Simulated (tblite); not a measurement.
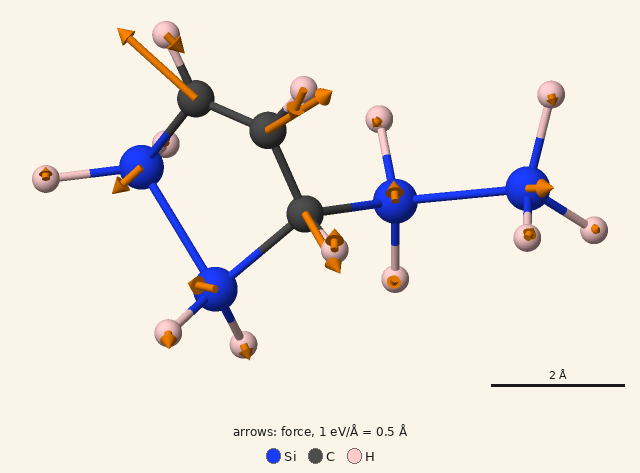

Starting geometry of C3H12Si4 with the computed forces as orange arrows. A ball-and-stick model, seen at a tilt.

Level of theory: GFN2-xTB geometry optimisation, gas phase in tblite 0.8.0. 

Is this structure relaxed? If not, where do the atoms go?

It isn't relaxed: the largest force vector, on a C atom, is 3.24 eV/Å. The final displacements have little in common with the starting forces (cosine between the two patterns 0.04). The energy falls by 16.2 kcal/mol in 165 geometry steps. An H atom moves most after the best rigid fit: 1.16 Å. By element the largest moves are H 1.16 Å, Si 0.52 Å, C 0.37 Å. Near-neighbour distances that change, for instance: Si–Si 2.237 → 2.310 Å, C–H 1.139 → 1.088 Å, C–C 1.443 → 1.490 Å, C–Si 1.880 → 1.921 Å. Bond angles that change, for instance: H–Si–H 116.1° → 105.7°, Si–Si–H 109.4° → 119.1°, H–Si–H 114.9° → 106.3°. Among other motions, torsion angles change about C–Si by about 35°.

Run time: the GFN2-xTB geometry optimisation behind this (19 atoms in its input) took 2.9 s on one thread of Arm Neoverse N1, with a peak memory of 0.18 GiB. The host was shared with other jobs.
